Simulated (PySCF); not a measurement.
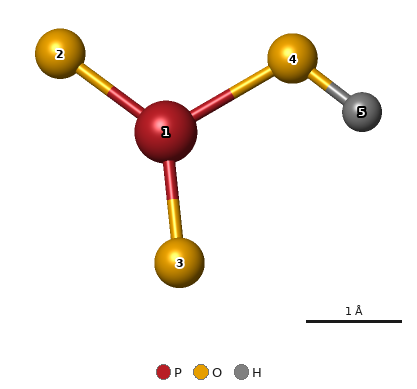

Fig. 1: The input geometry (ball-and-stick view, seen at a tilt; atoms are numbered from 1 in the order of the input).

# Run report: PHO$_{3}$, single-point calculation

System: PHO$_{3}$.
Method: RHF/lanl2dz (PySCF 2.14.0).

## Input
```python
from pyscf import gto, scf

mol = gto.M(
    atom='P 0.057 0.0935 0; O 1.4716 -0.0123 0; O -0.8494 1.1924 0; O -0.6337 -1.2853 0; H -1.5768 -1.1973 0',
    basis='lanl2dz',
    ecp={'P': 'lanl2dz'},
    charge=0,
    spin=0,
    verbose=4,
)
mf = scf.RHF(mol)
mf = mf.density_fit(auxbasis='def2-universal-jkfit')
mf = scf.addons.smearing_(mf, sigma=0.005, method='fermi')
mf.kernel()
mf.dip_moment()
print('orbital energies (hartree):', mf.mo_energy[..., max(0, mol.nelec[1]-3):mol.nelec[0]+3].round(4))
```

Launched with:
```bash
OMP_NUM_THREADS=1 python input.py
```

## Log
```
PySCF version 2.14.0

[INPUT] verbose = 4
[INPUT] num. atoms = 5
[INPUT] num. electrons = 30
[INPUT] charge = 0
[INPUT] spin (= nelec alpha-beta = 2S) = 0
[INPUT] symmetry False subgroup None
[INPUT] Mole.unit = angstrom
[INPUT] Symbol           X                Y                Z      unit          X                Y                Z       unit  Magmom
[INPUT]  1 P      0.057000000000   0.093500000000   0.000000000000 AA    0.107714389100   0.176689392647   0.000000000000 Bohr   0.0
[INPUT]  2 O      1.471600000000  -0.012300000000   0.000000000000 AA    2.780920964910  -0.023243631332   0.000000000000 Bohr   0.0
[INPUT]  3 O     -0.849400000000   1.192400000000   0.000000000000 AA   -1.605133370206   2.253309430931   0.000000000000 Bohr   0.0
[INPUT]  4 O     -0.633700000000  -1.285300000000   0.000000000000 AA   -1.197519445137  -2.428864987903   0.000000000000 Bohr   0.0
[INPUT]  5 H     -1.576800000000  -1.197300000000   0.000000000000 AA   -2.979720153214  -2.262569088942   0.000000000000 Bohr   0.0

nuclear repulsion = 92.5705894797319
number of shells = 21
number of NR pGTOs = 91
number of NR cGTOs = 37
basis = lanl2dz
ecp = {'P': 'lanl2dz'}

******** <class 'pyscf.scf.smearing.SmearingDFRHF'> ********
method = SmearingDFRHF
initial guess = minao
damping factor = 0
level_shift factor = 0
DIIS = <class 'pyscf.scf.diis.CDIIS'>
diis_start_cycle = 1
diis_space = 8
diis_damp = 0
SCF conv_tol = 1e-09
SCF conv_tol_grad = None
SCF max_cycles = 50
direct_scf = False
Set gradient conv threshold to 3.16228e-05
Initial guess from minao.
******** <class 'pyscf.df.df.DF'> ********
auxbasis = def2-universal-jkfit
init E= -229.847756296368
    sigma = 0.005  Optimized mu = -0.0507243353083  entropy = -0
    Total E(T) = -231.027529863565  Free energy = -231.027529863565  E0 = -231.027529863565
cycle= 1 E= -231.027529863565  delta_E= -1.18  |g|= 0.718  |ddm|= 2.98
    sigma = 0.005  Optimized mu = -0.21105865004  entropy = -0
    Total E(T) = -231.206059715114  Free energy = -231.206059715114  E0 = -231.206059715114
cycle= 2 E= -231.206059715114  delta_E= -0.179  |g|= 0.456  |ddm|=  1.6
    sigma = 0.005  Optimized mu = -0.195682952744  entropy = -0
    Total E(T) = -231.290533161268  Free energy = -231.290533161268  E0 = -231.290533161268
cycle= 3 E= -231.290533161268  delta_E= -0.0845  |g|= 0.0717  |ddm|= 0.547
    sigma = 0.005  Optimized mu = -0.197795945579  entropy = -0
    Total E(T) = -231.291443949684  Free energy = -231.291443949684  E0 = -231.291443949684
cycle= 4 E= -231.291443949684  delta_E= -0.000911  |g|= 0.0295  |ddm|= 0.0653
    sigma = 0.005  Optimized mu = -0.184071628617  entropy = -0
    Total E(T) = -231.291662876982  Free energy = -231.291662876982  E0 = -231.291662876982
cycle= 5 E= -231.291662876982  delta_E= -0.000219  |g|= 0.00414  |ddm|= 0.0257
    sigma = 0.005  Optimized mu = -0.185232975172  entropy = -0
    Total E(T) = -231.291705814794  Free energy = -231.291705814794  E0 = -231.291705814794
cycle= 6 E= -231.291705814794  delta_E= -4.29e-05  |g|= 0.00167  |ddm|= 0.0172
    sigma = 0.005  Optimized mu = -0.1851808064  entropy = -0
    Total E(T) = -231.29170967808  Free energy = -231.29170967808  E0 = -231.29170967808
cycle= 7 E= -231.29170967808  delta_E= -3.86e-06  |g|= 0.00157  |ddm|= 0.00599
    sigma = 0.005  Optimized mu = -0.18506172318  entropy = -0
    Total E(T) = -231.29171029765  Free energy = -231.29171029765  E0 = -231.29171029765
cycle= 8 E= -231.29171029765  delta_E= -6.2e-07  |g|= 0.000223  |ddm|= 0.00178
    sigma = 0.005  Optimized mu = -0.185058734948  entropy = -0
    Total E(T) = -231.291710367474  Free energy = -231.291710367474  E0 = -231.291710367474
cycle= 9 E= -231.291710367474  delta_E= -6.98e-08  |g|= 3.81e-05  |ddm|= 0.000876
    sigma = 0.005  Optimized mu = -0.185060102025  entropy = -0
    Total E(T) = -231.291710372833  Free energy = -231.291710372833  E0 = -231.291710372833
cycle= 10 E= -231.291710372833  delta_E= -5.36e-09  |g|= 1.09e-05  |ddm|= 0.000274
    sigma = 0.005  Optimized mu = -0.185064088834  entropy = -0
    Total E(T) = -231.291710373128  Free energy = -231.291710373128  E0 = -231.291710373128
cycle= 11 E= -231.291710373128  delta_E= -2.95e-10  |g|= 3.25e-06  |ddm|= 6.27e-05
    sigma = 0.005  Optimized mu = -0.18506360563  entropy = -0
    Total E(T) = -231.291710373148  Free energy = -231.291710373148  E0 = -231.291710373148
```

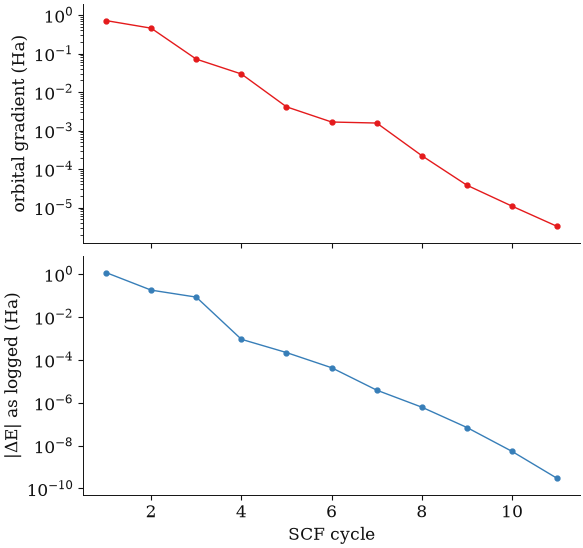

Fig. 2: Convergence of the self-consistent field: orbital gradient and size of the energy change against the SCF cycle. The residual falls at every step.

```
Extra cycle  E= -231.291710373148  delta_E= -2e-11  |g|= 1.78e-06  |ddm|= 1.07e-05
converged SCF energy = -231.291710373148
Dipole moment(X, Y, Z, Debye): -3.25639, -1.75703, -0.00000
orbital energies (hartree): [-0.5642 -0.5359 -0.5176  0.0631  0.0917  0.2003]
```

## Results in brief

| quantity | value |
| --- | --- |
| outcome | converged |
| SCF energy | −231.291710 hartree |
| dipole moment | 3.70 D |
| hardware | 1 CPU thread, shared host |
| wall time | 1.3 s |

Hardware: one thread of Arm Neoverse N1. The machine was shared with other jobs.
